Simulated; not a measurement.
## Electronic structure of BH7OSSi2 in real space

Input file:

```
crystal:
  periodic: [false, false, false]
  atoms:
    - { symbol: B, position_ang: [-1.4943, 1.3892, 0.082] }
    - { symbol: Si, position_ang: [-0.7669, -0.2584, -0.4745] }
    - { symbol: O, position_ang: [-0.0859, -0.0817, -2.0403] }
    - { symbol: Si, position_ang: [0.8786, -0.8344, 0.9993] }
    - { symbol: S, position_ang: [2.3327, 0.6554, 1.0378] }
    - { symbol: H, position_ang: [-1.4718, 2.3893, -0.6432] }
    - { symbol: H, position_ang: [-2.0459, 1.529, 1.1254] }
    - { symbol: H, position_ang: [-1.7711, -1.2704, -0.5264] }
    - { symbol: H, position_ang: [0.2832, -0.9716, -2.209] }
    - { symbol: H, position_ang: [1.3987, -2.1276, 0.6225] }
    - { symbol: H, position_ang: [0.1865, -0.9763, 2.3562] }
    - { symbol: H, position_ang: [2.6334, 0.5023, -0.2958] }
basis:
  gaussian: { orbitals: def2-SVP }
hamiltonian:
  xc: pbe
relax:
  f_tol: 0.015
  max_steps: 40
output:
  orbitals: {}
```

Command:

```sh
dft run input.yaml --threads 2 --pin off --max-ram 3072MiB --backend cpu --events-out ev --progress --plain --runs-dir out
```

The fields are those of the relaxed geometry.

The calculation used RKS PBE/def2-SVP.

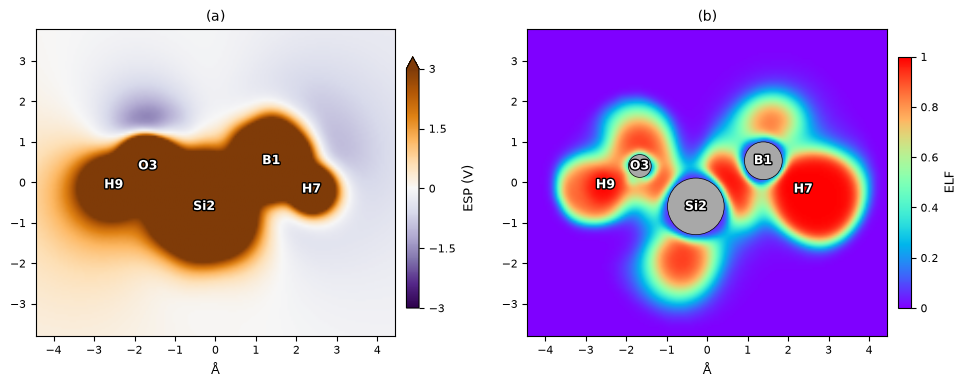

Figure 1. (a) electrostatic potential; (b) ELF on the plane of atoms B1, Si2 and O3. Grey discs cover the atomic cores in the ELF map.

### Interpret the plot.

- The plane passes through B, Si, O and H nuclei.
- Si–O (1.71 Å): the ELF peaks at about 0.85 between the atoms; a shared but strongly polarised pair.
- Si–B (2.01 Å): the ELF peaks at about 1 between the atoms; a covalent bond.
- O–H (0.97 Å): the ELF climbs to about 1 towards the hydrogen, as it does in any bond to H: a covalent bond by its length.
- B–H (1.23 Å): the ELF climbs to about 1 towards the hydrogen (an ordinary covalent bond to hydrogen).
- The ELF also peaks beside O3, away from the bonds: lone-pair regions.
- In this plane, outside the dense part of the molecule, the potential is most negative (−1.6 V) near O3.

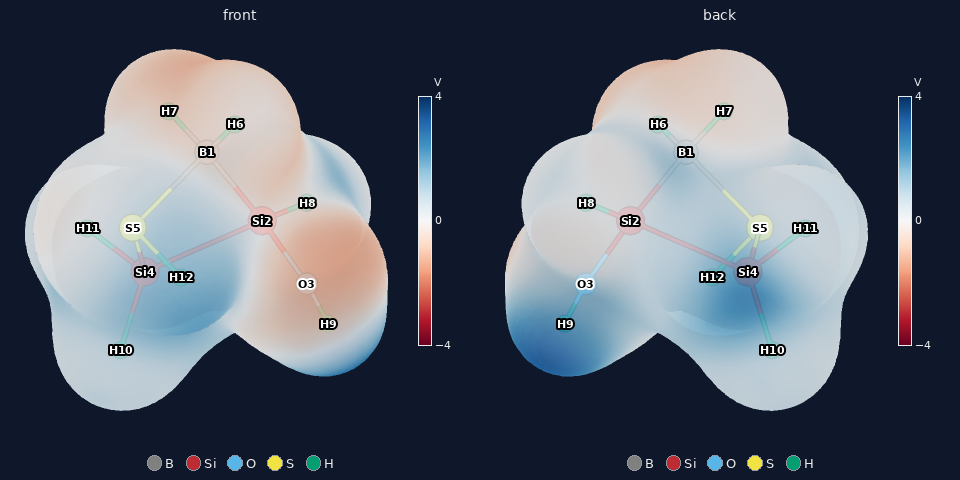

Figure 2. The electrostatic potential painted on the density surface at 0.004 e/bohr³, seen from the front and from behind; red is negative and blue positive.

### Which sites attract a positive test charge, and which a negative one?

A positive charge is drawn to the negative regions and a negative charge to the positive ones. The most negative region (about −1.5 V) lies over O3, the most positive (about +3.2 V) over H9. O3 is a likely acceptor of a hydrogen bond.

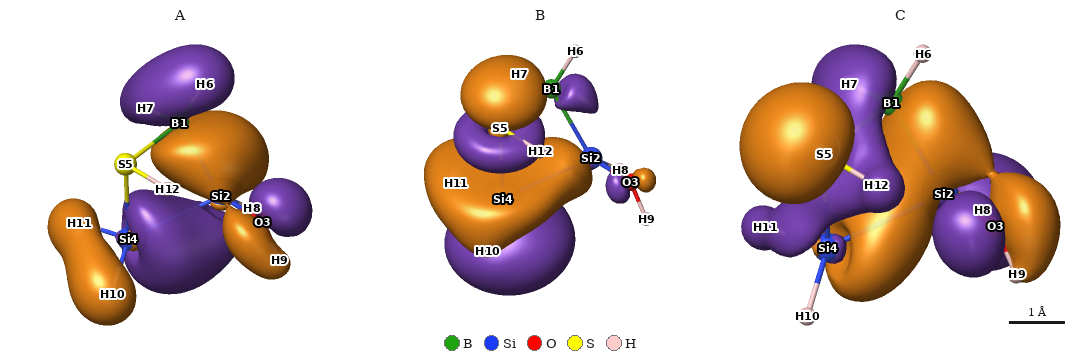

Figure 3. Three frontier orbitals at ±0.08 Å⁻³ᐟ² (orange and purple are the two phases), in no order.

### Order the three orbitals by energy and name them.

C is the HOMO−1 (−6.54 eV). It lies mainly on S5 (about 20 %), Si2 (about 20 %), H8 (about 15 %), O3 (about 15 %), Si4 (about 10 %) and B1 (about 10 %). A is the HOMO (−5.87 eV). By Hirshfeld shares it lies mainly on Si2 (about 25 %), Si4 (about 20 %), B1 (about 20 %), O3 (about 10 %) and H6 (about 5 %). B is the LUMO (−1.61 eV). By Hirshfeld shares it lies mainly on Si4 (about 55 %), S5 (about 20 %) and Si2 (about 5 %).

### What is the HOMO–LUMO gap?

4.26 eV between the orbital energies.

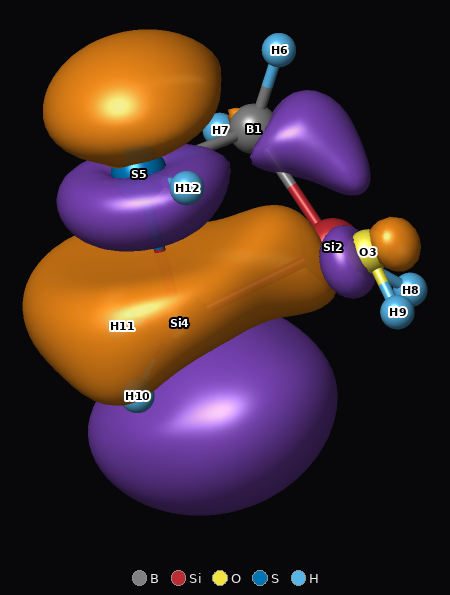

Figure 4. The LUMO at ±0.06 Å⁻³ᐟ² (orange and purple are the two phases), seen at a tilt.

### Where does this orbital lie, and at what energy?

By Hirshfeld shares it lies mainly on Si4 (about 55 %), S5 (about 20 %) and Si2 (about 5 %). Its energy is −1.61 eV.

Cost: the PBE/def2-SVP relaxation behind this (12 atoms in its input) took 64 s on 2 threads of Arm Neoverse V1, with a peak memory of 0.16 GiB. The host was shared, so the time is rough. The program was a development build.
